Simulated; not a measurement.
## AlN2H7F2: nudged elastic band (part 2 of 2)

AlN2H7F2; UKS CAM-B3LYP-D4/6-31G. It belongs to a series of runs on one base structure; here: band between the two ends.

Geometry of the input (Å):
```
Al -1.3456  -0.4887  -0.9632
H  -0.1581  -0.0474  -1.9407
F  -1.8214  -2.1347  -1.0468
F  -2.6483  0.6186  -0.8050
H  0.3507  0.0537  0.8067
N  -0.6110  -0.3834  0.8830
H  1.6019  0.6994  -0.7866
N  1.8395  0.7859  0.1976
H  -0.5618  -1.3127  1.2988
H  -1.2367  0.2008  1.4379
H  2.6672  0.2530  0.4371
H  1.9233  1.7553  0.4811
```

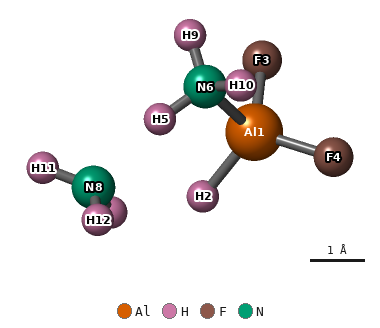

*The starting structure (ball-and-stick view, seen at a tilt; atoms are numbered from 1 in the order of the input). Sticks mark near contacts.*

What the program printed, continued:
```
NEB iter  39: max|band force component| = 1.063e-1 eV/Å  barrier→ = 1.1813 eV  barrier← = 1.4196 eV  CI = image 3  Δτ_max = 0.0251 Å  (103 SCF iters)
NEB iter  40: max|band force component| = 2.146e-1 eV/Å  barrier→ = 1.1793 eV  barrier← = 1.4176 eV  CI = image 3  Δτ_max = 0.0125 Å  (118 SCF iters)
NEB iter  41: max|band force component| = 1.026e-1 eV/Å  barrier→ = 1.1810 eV  barrier← = 1.4193 eV  CI = image 3  Δτ_max = 0.0250 Å  (113 SCF iters)
the calculation of the forces begins
reference -15124.92900491 eV, -555.8308888854 hartree; 26, 26 occupied and 37, 37 virtual orbitals, 862 factors
861 factors; integrals over basis functions are off by at most 4.7e-4 eV
354 factors; integrals over basis functions are off by at most 3.4e-7 eV
mean field evaluation 1312: about -15111.8498 eV, gradient 5.9e1 eV
mean field -15123.51856611 eV, -555.7790562155 hartree, gradient 2.6e-5 eV, S^2 0.000000; 1 other end points of the search recorded, 0 dependent functions left out
the calculation of the forces begins
reference -15123.51870008 eV, -555.7790611388 hartree; 26, 26 occupied and 37, 37 virtual orbitals, 861 factors
NEB iter  42: max|band force component| = 4.215e-2 eV/Å  barrier→ = 1.1813 eV  barrier← = 1.4196 eV  CI = image 3  Δτ_max = 0.0000 Å  (253 SCF iters)
```

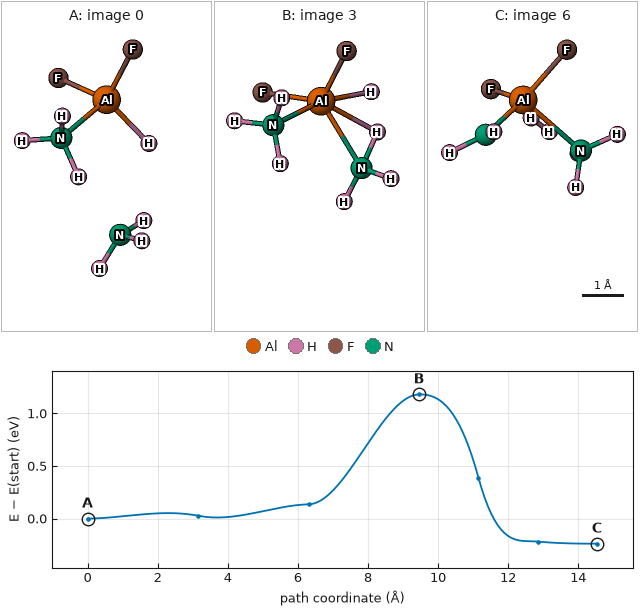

*Images of the last band (counted from 0; ball-and-stick, seen at a tilt) above the energy along the path; the line is a cubic interpolation that uses the forces.*

The highest image is number 3, 1.181 eV above the start and 1.420 eV above the end (the climbing image); the end lies 0.238 eV below the start. The path is 14.53 Å long. The band converged in 42 iterations.

```
Total energy: -15123.69580020 eV, -555.7855694481 hartree
Atom 0 at    -0.442106    -0.151762    -0.559702 Å, force    -0.013977     0.003728    -0.003557 eV/Å
Atom 1 at     0.159528     0.218641    -2.346680 Å, force    -0.011573    -0.008086    -0.001611 eV/Å
Atom 2 at    -0.625124    -1.854115    -0.744529 Å, force     0.001598    -0.008444     0.000542 eV/Å
Atom 3 at    -1.791433     0.920012    -0.567935 Å, force     0.008471     0.002071    -0.001449 eV/Å
Atom 4 at     0.023402    -0.115277     2.045370 Å, force     0.006591     0.003792     0.005809 eV/Å
Atom 5 at    -0.757661    -0.405255     1.464526 Å, force    -0.006796    -0.004016    -0.004981 eV/Å
Atom 6 at     0.961215     0.505938    -1.708200 Å, force     0.014513     0.005172     0.018346 eV/Å
Atom 7 at     1.350700     0.587840    -0.450508 Å, force     0.002213     0.011990    -0.009010 eV/Å
Atom 8 at    -0.948784    -1.399885     1.572766 Å, force     0.000770    -0.001774    -0.003531 eV/Å
Atom 9 at    -1.589794     0.149054     1.659426 Å, force     0.000261     0.000928     0.001573 eV/Å
Atom 10 at     2.151787     0.001615    -0.227613 Å, force    -0.001439    -0.003119    -0.002807 eV/Å
Atom 11 at     1.508071     1.542992    -0.137023 Å, force    -0.000632    -0.002242     0.000677 eV/Å
Dipole moment:     0.669652     0.197386     1.367428 e Å
this run last wrote the band of iteration 42 to [file]
```

The last band as extended XYZ (Å, eV, eV/Å):
```
12
Properties=species:S:1:pos:R:3:forces:R:3 image=0 energy=-15124.87698
Al   -1.3456   -0.4887   -0.9632   -0.0108  -0.0041  -0.0033
H    -0.1581   -0.0474   -1.9407    0.0016   0.0003  -0.0012
F    -1.8214   -2.1347   -1.0468    0.0067   0.0054   0.0037
F    -2.6483    0.6186   -0.8050    0.0056  -0.0007  -0.0029
H     0.3507    0.0537    0.8067    0.0095   0.0101  -0.0069
N    -0.6110   -0.3834    0.8830   -0.0159  -0.0070   0.0162
H     1.6019    0.6994   -0.7866   -0.0083  -0.0063  -0.0220
N     1.8395    0.7859    0.1976    0.0120   0.0152   0.0187
H    -0.5618   -1.3127    1.2988   -0.0059  -0.0007  -0.0068
H    -1.2367    0.2008    1.4379    0.0078  -0.0040   0.0017
H     2.6672    0.2530    0.4371    0.0038  -0.0114   0.0008
H     1.9233    1.7553    0.4811   -0.0061   0.0031   0.0023
12
Properties=species:S:1:pos:R:3:forces:R:3 image=1 energy=-15124.85006
Al   -1.4751   -0.5108   -0.9540    0.0411   0.0143   0.0093
H    -1.1360    0.7162   -1.9155    0.0036   0.0119  -0.0112
F    -0.5532   -1.9441   -1.1715    0.0333   0.0191  -0.0001
F    -3.1277   -0.8038   -0.6032    0.0372   0.0056  -0.0017
H     0.3161    0.1710    0.6666   -0.0466   0.0372   0.0524
N    -0.7223    0.0039    0.8117   -0.0044  -0.0032   0.0189
H     1.8927    1.3223   -0.4166    0.0157  -0.0105  -0.0177
N     1.9776    0.5319    0.2132   -0.0091  -0.0099  -0.0319
H    -0.8662   -0.7623    1.4696    0.0181   0.0075   0.0168
H    -1.1537    0.8482    1.1861   -0.0311  -0.0304  -0.0021
H     2.2593   -0.3067   -0.2835   -0.0270  -0.0233  -0.0064
H     2.5882    0.7341    0.9969   -0.0309  -0.0183  -0.0264
12
Properties=species:S:1:pos:R:3:forces:R:3 image=2 energy=-15124.74085
Al   -0.6559   -0.0567   -0.7462   -0.0231  -0.0334  -0.0142
H    -0.6068    1.2386   -1.6966    0.0123   0.0086   0.0224
F    -0.0866   -1.6484   -1.1969    0.0018   0.0160  -0.0040
F    -2.3833   -0.3583   -0.4709    0.0102  -0.0026   0.0057
H    -0.3584    0.8881    1.7866   -0.0083   0.0040   0.0019
N    -0.7468    0.0719    1.3248   -0.0037   0.0291   0.0013
H     1.7964    0.5584   -1.3851    0.0079   0.0041   0.0014
N     1.5217    0.1605   -0.4905    0.0057   0.0005  -0.0073
H    -0.3966   -0.7873    1.7434    0.0222   0.0110   0.0114
H    -1.7709    0.0682    1.3183   -0.0105  -0.0202  -0.0156
H     1.7583   -0.8286   -0.4583   -0.0184  -0.0109  -0.0036
H     1.9286    0.6934    0.2713    0.0038  -0.0061   0.0006
12
Properties=species:S:1:pos:R:3:forces:R:3 image=3 energy=-15123.69567
Al   -0.4421   -0.1518   -0.5597   -0.0140   0.0037  -0.0036
H     0.1595    0.2186   -2.3467   -0.0116  -0.0081  -0.0016
F    -0.6251   -1.8541   -0.7445    0.0016  -0.0084   0.0005
F    -1.7914    0.9200   -0.5679    0.0085   0.0021  -0.0014
H     0.0234   -0.1153    2.0454    0.0066   0.0038   0.0058
N    -0.7577   -0.4053    1.4645   -0.0068  -0.0040  -0.0050
H     0.9612    0.5059   -1.7082    0.0145   0.0052   0.0183
N     1.3507    0.5878   -0.4505    0.0022   0.0120  -0.0090
H    -0.9488   -1.3999    1.5728    0.0008  -0.0018  -0.0035
H    -1.5898    0.1491    1.6594    0.0003   0.0009   0.0016
H     2.1518    0.0016   -0.2276   -0.0014  -0.0031  -0.0028
H     1.5081    1.5430   -0.1370   -0.0006  -0.0022   0.0007
12
Properties=species:S:1:pos:R:3:forces:R:3 image=4 energy=-15124.48625
Al   -0.6477   -0.2864   -0.2887   -0.2319  -0.1164   0.3307
H     0.3951    0.2844   -2.5367    0.1631   0.0855  -0.1767
F    -0.4385   -1.7984   -1.0415    0.1022   0.0844  -0.3293
F    -1.6717    0.9075   -0.9404    0.1331   0.0358  -0.3337
H     0.7168    0.2765    1.2498    0.7682   0.3777  -0.8240
N    -0.9774   -0.4965    1.4934   -0.1917  -0.0758   0.0519
H     0.9416    0.5052   -2.0792   -0.0470  -0.0084  -0.3799
N     1.1192    0.4938    0.2594   -0.2336  -0.1243   0.6770
H    -1.0016   -1.4356    1.8664   -0.0429  -0.0297   0.3018
H    -1.6888    0.0888    1.9103   -0.0387  -0.0384   0.3094
H     1.9673   -0.0250    0.0262   -0.1914  -0.0877   0.1863
H     1.2854    1.4855    0.0809   -0.1892  -0.1028   0.1864
12
Properties=species:S:1:pos:R:3:forces:R:3 image=5 energy=-15125.09526
Al   -0.8013   -0.1888   -0.0165   -0.0042   0.0030   0.0069
H     1.0023   -0.1908   -2.5043    0.0114  -0.0102  -0.0001
F    -0.2556   -1.3926   -1.1146    0.0027   0.0105  -0.0021
F    -1.5680    1.1622   -0.7330    0.0016   0.0073   0.0079
H     1.1457    0.6108    1.3346    0.0123   0.0073   0.0014
N    -1.3873   -0.7346    1.5850   -0.0085  -0.0059   0.0036
H     1.4537    0.3418   -2.7713    0.0102  -0.0039  -0.0180
N     1.0075    0.6312    0.3258   -0.0020   0.0029   0.0004
H    -1.2994   -1.6833    1.9193   -0.0056  -0.0065   0.0021
H    -2.0354   -0.2075    2.1523   -0.0062  -0.0074   0.0083
H     1.7078    0.0646   -0.1504   -0.0065   0.0011  -0.0069
H     1.0298    1.5868   -0.0269   -0.0053   0.0018  -0.0035
12
Properties=species:S:1:pos:R:3:forces:R:3 image=6 energy=-15125.11529
Al   -0.9387   -0.0096   -0.0004    0.0001   0.0020  -0.0017
H     1.3681   -0.6270   -2.3199    0.0046   0.0010  -0.0016
F    -0.5443   -0.9829   -1.3607   -0.0005   0.0032   0.0022
F    -1.7445    1.4578   -0.3675    0.0018  -0.0040   0.0009
H     1.2502    0.5304    1.1545   -0.0051   0.0020  -0.0074
N    -1.3697   -0.8583    1.5145   -0.0005   0.0003   0.0007
H     2.0626   -0.4051   -2.4949   -0.0050  -0.0019   0.0021
N     0.8778    0.8271    0.2543    0.0043   0.0000   0.0038
H    -1.2721   -1.8548    1.6448    0.0001   0.0000  -0.0013
H    -1.9283   -0.4485    2.2492    0.0010  -0.0011   0.0000
H     1.4892    0.5324   -0.5069   -0.0019  -0.0001   0.0037
H     0.7495    1.8382    0.2329    0.0011  -0.0014  -0.0014
```

Summary:

```csv
quantity,value
outcome,converged
"highest image above the start",1.181 eV
"highest image above the end",1.420 eV
wall time,18 min (CPU time 34 min)
peak memory,0.25 GiB
```

Remarks:

Whether the highest image is a saddle point, and of what order, was not checked.

Hardware: 2 threads of Arm Neoverse N1. The host was shared, and the program was a development build.
